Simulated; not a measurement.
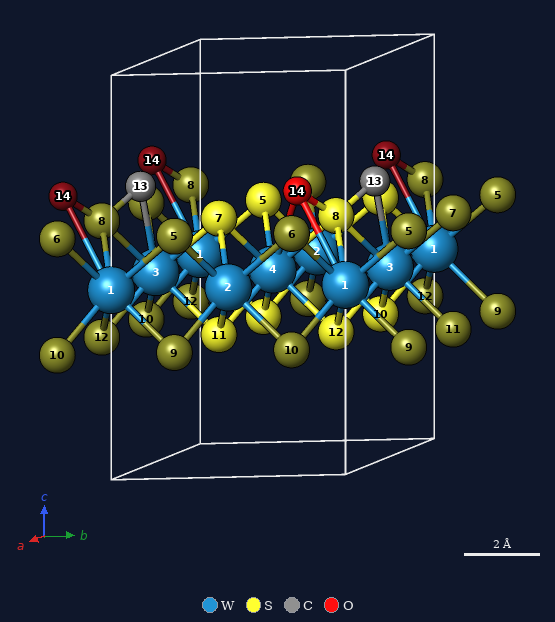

Figure 1. The structure (ball-and-stick view of the cell of the calculation, with the vacuum cut short, seen slightly off an axis; neighbours outside the cell are drawn fainter; atoms are numbered from 1 in the order of the input). An atom can appear more than once, as a periodic image.

Single-point calculation of W4CS8O (part 1 of 2)

W4CS8O (slab, 14 atoms in the cell), computed with DFT PBE+D3(BJ), scalar-relativistic, plane waves, PAW, PAW set soft_1, no spin polarisation.

Figures and captions count atoms from 1; the log counts them from 0 in places.

### Input file
```yaml
crystal:
  lattice:
    - [6.3191977372, 1.0e-10, 0.0]
    - [-3.1595988687, 5.472585772, 0.0]
    - [0.0, 0.0, 21.1518825352]
  atoms:
    - { symbol: W, position: [0.0, 0.0, 0.263614421] }
    - { symbol: W, position: [0.0, 0.5, 0.263614421] }
    - { symbol: W, position: [0.5, 0.0, 0.263614421] }
    - { symbol: W, position: [0.5, 0.5, 0.263614421] }
    - { symbol: S, position: [0.1666666667, 0.3333333333, 0.3381203788] }
    - { symbol: S, position: [0.1666666667, 0.8333333333, 0.3381203788] }
    - { symbol: S, position: [0.6666666667, 0.3333333333, 0.3381203788] }
    - { symbol: S, position: [0.6666666667, 0.8333333333, 0.3381203788] }
    - { symbol: S, position: [0.1666666667, 0.3333333333, 0.1891084632] }
    - { symbol: S, position: [0.1666666667, 0.8333333333, 0.1891084632] }
    - { symbol: S, position: [0.6666666667, 0.3333333333, 0.1891084632] }
    - { symbol: S, position: [0.6666666667, 0.8333333333, 0.1891084632] }
    - { symbol: C, position: [0.5467507755, 0.9532492245, 0.3759420714] }
    - { symbol: O, position: [0.7865825579, 0.7134174421, 0.3759420714] }
basis:
  ecutwfc: 420
kpoints:
  mp_grid: { grid: [6, 6, 1] }
hamiltonian:
  xc: pbe
  pseudopotentials: { kind: paw, paw: { folder: soft_1 } }
  dispersion: d3bj
scf:
  occupations: { method: gaussian, width: 0.05 }
output:
  forces: true
  eigenvalues: true
  write_density: true
  write_potential: true
  elf: true
  volumetric_format: npy
efield:
  axis: 3
  dipole_correction: true
  ramp_width: 0.04
```

Command:
```bash
dft run input.yaml --threads 2 --pin off --max-ram 6144MiB --backend cpu --events-out ev --progress --plain --runs-dir out
```

### Output
```
Engine: dft, x86_64-unknown-linux-gnu
Pseudopotentials: kind: paw
Pseudopotential: W, paw, valence charge 14, recommended cutoff 420 eV (normal), [file]
Pseudopotential: S, paw, valence charge 6, recommended cutoff 420 eV (normal), [file]
Pseudopotential: C, paw, valence charge 4, recommended cutoff 420 eV (normal), [file]
Pseudopotential: O, paw, valence charge 6, recommended cutoff 420 eV (normal), [file]
Functional definition: PBE
  parameter kappa = 0.804
  parameter beta = 0.06672455060314922
  exchange = pbe_x(kappa = kappa, mu = beta*pi^2/3)
  correlation = pbe_c(beta = beta)
Crystal: 14 atoms, lattice volume = 731.482 Å³
Basis set: ecut = 420 eV, 14291 PW (Γ), exchange–correlation on 90×90×288 points (8 copies of the dense FFT grid, shifted against one another)
Bands: 71, of which v1, the nominal top of the filled ones, is band 57 counted from 1 (56 counted from 0)
Symmetry: 2 space group operations
Space group: Cm (ITA 8), of the structure as read, at distance tolerance 9.0e-5 Å
k-points: 13 of 36 (time reversal used)
Non-local potential: W, projectors of the file, l = 0: 3, l = 1: 2, l = 2: 2, l = 3: 1
Non-local potential: S, projectors of the file, l = 0: 2, l = 1: 2, l = 2: 1
Non-local potential: C, projectors of the file, l = 0: 2, l = 1: 2, l = 2: 1
Non-local potential: O, projectors of the file, l = 0: 2, l = 1: 2, l = 2: 1
PAW form: soft (Blöchl's): semilocal exchange-correlation on the pseudo side does not see the compensation charge
PAW one-centre angular grid: W, 590 points (default); XC on 64 Gauss nodes
PAW one-centre angular grid: S, 110 points (default); XC on 64 Gauss nodes
PAW one-centre angular grid: C, 110 points (default); XC on 64 Gauss nodes
PAW one-centre angular grid: O, 110 points (default); XC on 64 Gauss nodes
Initial density: superposition of atomic densities (neutral atoms: chi_scale 0, normalization atom)
Initial wavefunctions: pseudopotential atomic-orbital guess
Functional: x = pbe(κ = 0.804, μ = 0.2195149727645171), c = pbe(β = 0.06672455060314922)
SCF iter   1: F=—  HF=-49586.117280 eV  |F-HF|=—  |Δ(HF+E_count)|=         —  Δρ=4.24e-2  dr2=1.53e1  ethr=3.10e-3  p=-0.000 e·Å  D=-2.71e-7 V/Å  ΔV_dip=0.00 eV  dr2_dipole=6.04e-1  V_vac-E_F(+/−)=6.63/6.63 eV  ⟨swp⟩=7.7  Hψ=4783  notcnv=0  defer=35
efield: sawtooth ramp at fractional position 0.7625 (placed from the atoms, in the widest stretch of the axis that holds none; the zero of the levels goes with the place), width 0.0400; the density the first Hamiltonian is built on has a dipole p = -0.000 e·Å; the dipole correction subtracts the counter field D = -2.71e-7 V/Å, which shifts the + side's vacuum level by +0.00 eV against the − side's; the planar-averaged density in the ramp window peaks in size at 4.8e-7 e/Å³
preconditioner: auto → Resta (q_TF=auto, 2.001 Å⁻¹)  ε∞=2.9  [insulator: Δε(μ)=0.159 eV  Ē_g=8.869 eV  σ=0.050 eV  W_gap=0.97  n_scr=84 (ndim 8)  ℏωp=12.3 eV  f_vac=0.661  D(μ)=0.15/eV (n_scr^D=0)  ε∞_Penn≈2.9  vacuum switching on, ρ_ref=5.7e-3 e/Å³]
SCF iter   2: F=—  HF=-49584.405837 eV  |F-HF|=—  |Δ(HF+E_count)|=    1.71e0  Δρ=3.02e-2  dr2=1.93e1  ethr=3.10e-3  p=-0.405 e·Å  D=-1.00e-1 V/Å  ΔV_dip=2.12 eV  dr2_dipole=2.54e0  V_vac-E_F(+/−)=6.90/4.78 eV  ⟨swp⟩=5.0  Hψ=2398  notcnv=0  defer=100
preconditioner: auto → LDOS  [insulator: Δε(μ)=0.089 eV  Ē_g=8.650 eV  σ=0.050 eV  W_gap=0.54  n_scr=84 (ndim 8)  ℏωp=12.4 eV  f_vac=0.662  D(μ)=5.43/eV (n_scr^D=12)  ε∞_Penn≈3.1  β→1.0]
SCF iter   3: F=—  HF=-49582.641548 eV  |F-HF|=—  |Δ(HF+E_count)|=    1.76e0  Δρ=7.99e-3  dr2=5.56e-1  ethr=3.10e-3  p=-0.237 e·Å  D=-5.85e-2 V/Å  ΔV_dip=1.24 eV  dr2_dipole=6.28e-4  V_vac-E_F(+/−)=6.15/4.91 eV  ⟨swp⟩=3.6  Hψ=1798  notcnv=0  defer=88
SCF iter   4: F=—  HF=-49582.569975 eV  |F-HF|=—  |Δ(HF+E_count)|=   7.16e-2  Δρ=2.71e-3  dr2=1.62e-1  ethr=4.87e-4  p=-0.133 e·Å  D=-3.28e-2 V/Å  ΔV_dip=0.69 eV  dr2_dipole=1.89e-2  V_vac-E_F(+/−)=6.04/5.34 eV  ⟨swp⟩=4.3  Hψ=2019  notcnv=0  defer=83
SCF iter   5: F=—  HF=-49582.559065 eV  |F-HF|=—  |Δ(HF+E_count)|=   1.09e-2  Δρ=1.81e-3  dr2=1.27e-1  ethr=1.42e-4  p=-0.223 e·Å  D=-5.50e-2 V/Å  ΔV_dip=1.16 eV  dr2_dipole=2.42e-2  V_vac-E_F(+/−)=6.02/4.86 eV  ⟨swp⟩=3.5  Hψ=1541  notcnv=0  defer=83
SCF iter   6: F=—  HF=-49582.545199 eV  |F-HF|=—  |Δ(HF+E_count)|=   1.39e-2  Δρ=5.29e-4  dr2=8.09e-3  ethr=1.11e-4  p=-0.194 e·Å  D=-4.79e-2 V/Å  ΔV_dip=1.01 eV  dr2_dipole=1.92e-3  V_vac-E_F(+/−)=6.00/4.98 eV  ⟨swp⟩=2.2  Hψ=1194  notcnv=0  defer=83
SCF iter   7: F=—  HF=-49582.544859 eV  |F-HF|=—  |Δ(HF+E_count)|=   3.40e-4  Δρ=2.53e-4  dr2=1.17e-3  ethr=7.10e-6  p=-0.183 e·Å  D=-4.54e-2 V/Å  ΔV_dip=0.96 eV  dr2_dipole=1.44e-4  V_vac-E_F(+/−)=5.98/5.02 eV  ⟨swp⟩=2.0  Hψ=1280  notcnv=0  defer=83
SCF iter   8: F=—  HF=-49582.544913 eV  |F-HF|=—  |Δ(HF+E_count)|=   5.43e-5  Δρ=1.21e-4  dr2=1.25e-4  ethr=1.03e-6  p=-0.180 e·Å  D=-4.46e-2 V/Å  ΔV_dip=0.94 eV  dr2_dipole=5.72e-6  V_vac-E_F(+/−)=5.97/5.03 eV  ⟨swp⟩=2.1  Hψ=1281  notcnv=0  defer=83
SCF iter   9: F=—  HF=-49582.544984 eV  |F-HF|=—  |Δ(HF+E_count)|=   7.09e-5  Δρ=4.50e-5  dr2=1.63e-5  ethr=1.09e-7  p=-0.179 e·Å  D=-4.43e-2 V/Å  ΔV_dip=0.94 eV  dr2_dipole=4.09e-7  V_vac-E_F(+/−)=5.97/5.03 eV  ⟨swp⟩=2.3  Hψ=1368  notcnv=0  defer=83
SCF iter  10: F=—  HF=-49582.544887 eV  |F-HF|=—  |Δ(HF+E_count)|=   9.71e-5  Δρ=1.52e-5  dr2=2.19e-6  ethr=1.43e-8  p=-0.179 e·Å  D=-4.43e-2 V/Å  ΔV_dip=0.94 eV  dr2_dipole=1.11e-8  V_vac-E_F(+/−)=5.97/5.03 eV  ⟨swp⟩=2.0  Hψ=1438  notcnv=0  defer=83
SCF iter  11: F=—  HF=-49582.544889 eV  |F-HF|=—  |Δ(HF+E_count)|=   1.52e-6  Δρ=6.61e-6  dr2=4.98e-7  ethr=1.92e-9  p=-0.179 e·Å  D=-4.43e-2 V/Å  ΔV_dip=0.94 eV  dr2_dipole=7.28e-9  V_vac-E_F(+/−)=5.97/5.03 eV  ⟨swp⟩=2.1  Hψ=1368  notcnv=0  defer=83
SCF iter  12: F=-49582.544889 eV  HF=-49582.544889 eV  |F-HF|=2.28e-7  |Δ(HF+E_count)|=   3.46e-7  Δρ=2.66e-6  dr2=5.09e-8  ethr=8.77e-11  p=-0.179 e·Å  D=-4.43e-2 V/Å  ΔV_dip=0.94 eV  dr2_dipole=3.72e-9  V_vac-E_F(+/−)=5.97/5.03 eV  ⟨swp⟩=23.1  Hψ=9548  notcnv=0
SCF 1 converged in 12 iterations: F = -49582.544889 eV  dr2 = 5.09e-8
  greatest PAW one-centre occupation: 0.999 electrons in one spin orbital (limit 2), on the W atom at site 1 (counted from 0), in its partial waves of l = 0
```

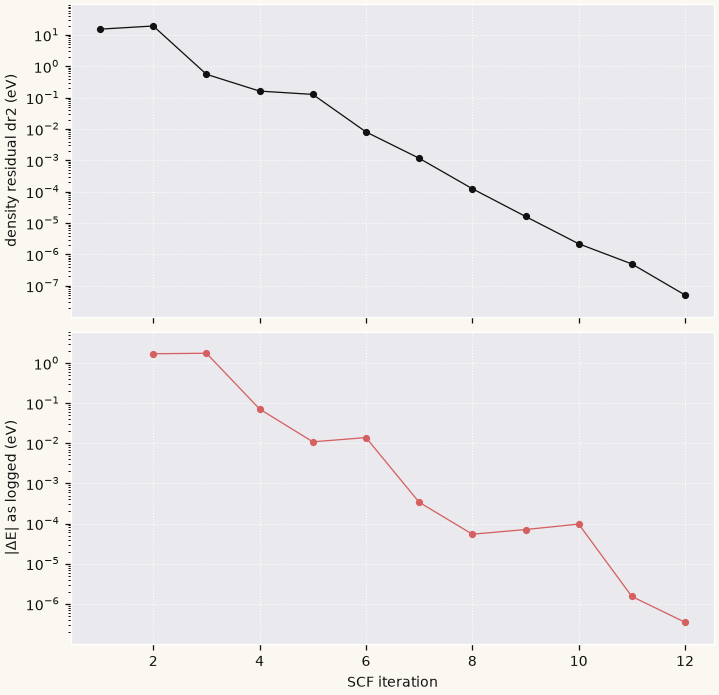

Figure 2. Convergence of the self-consistent field: density residual dr2 and size of the energy change against the SCF iteration. The residual falls almost steadily, with no more than small rises.

```
WARN: The input density's exchange-correlation potential varies sharply where the density is thin. Do not read a vacuum level from v_tot or v_xc, or from such a field of the output density. On a cell that repeats whose density bears no net charge and no dipole along the vacuum's axis use v_es (v_loc + v_h of the components); under efield.dipole_correction with no amplitude use v_es + v_field, which holds any external_charges[].barrier, or the levels of the report's work_function block, which leave it out; under a non-zero efield.amplitude the vacuum is tilted and has no level; on a cell that repeats and bears such a dipole with no correction it is tilted too, and efield.dipole_correction with no amplitude gives each side of its ramp a level where efield: is served; in a cell that repeats whose density bears a net charge (total_charge, or a fill off its count) it is curved and has none; of a slab under crystal.periodic whose density bears no net charge use v_es, which has a level on each side, short of where the two are joined; of another it falls or rises all the way out and has none; of a slab beside external_charges read slab_vacuum_level instead, which it has where they leave it neutral. The grid or the basis barely resolves most such structure, and the values can differ between equally converged runs; as a rule a tighter scf.convergence.dr2_threshold does not remove it. Where the density itself ripples (under the LDA too) a higher basis.ecutwfc lessens it. The files hold the spikes' plane waves up to the density's cutoff. Files: v_tot and the like, and their columns of v_z.tsv (output.write_potential); v_xc and the like, and their columns of v_comp_z.tsv (output.write_potential_components); where files of the output density stand in their place, no point of their own thin density is over the threshold below, and this is of outcome.potential() and, of a run that writes arrays (npy), the arrays of these names. Measured: with its Gaussian average of σ = 0.25 Å subtracted twice, the exchange-correlation potential is over 0.1 eV at 542 of the grid points where the equally averaged density (valence and model cores) is under 1e-3 e/Å³, and 0.169 eV at the most among them, at an averaged density of 3.2e-7 e/Å³. See output.write_potential in the manual, Limitations
SCF converged after 12 iterations
Free energy (F): -49582.544889 eV
Harris-Foulkes:  -49582.544889 eV  (|F-HF|=2.28e-7)
Internal energy: -49582.543086 eV  (E = F + TS)
E sigma→0 (E₀):  -49582.543987 eV
Entropy (-TS):   -0.001803 eV (-0.129 meV/atom)
Fermi energy:    -0.251556 eV
Dipole field:    D = -0.044373 V/Å  (p = -0.179374 e·Å, saw-weighted, corrected)
Work function:   Φ+ = 5.9668 eV   Φ− = 5.0282 eV
Levels:          The Fermi level and band energies are counted from a zero that moves with the ramp; work functions are not
```

Cost: the PBE+D3(BJ) single point behind this (14 atoms in its input) took 76 s of wall time on 2 threads of Intel Xeon at 2.5 GHz (Skylake/Cascade Lake), with a peak memory of 1.2 GiB. The host was shared with other jobs. The program was a development build.
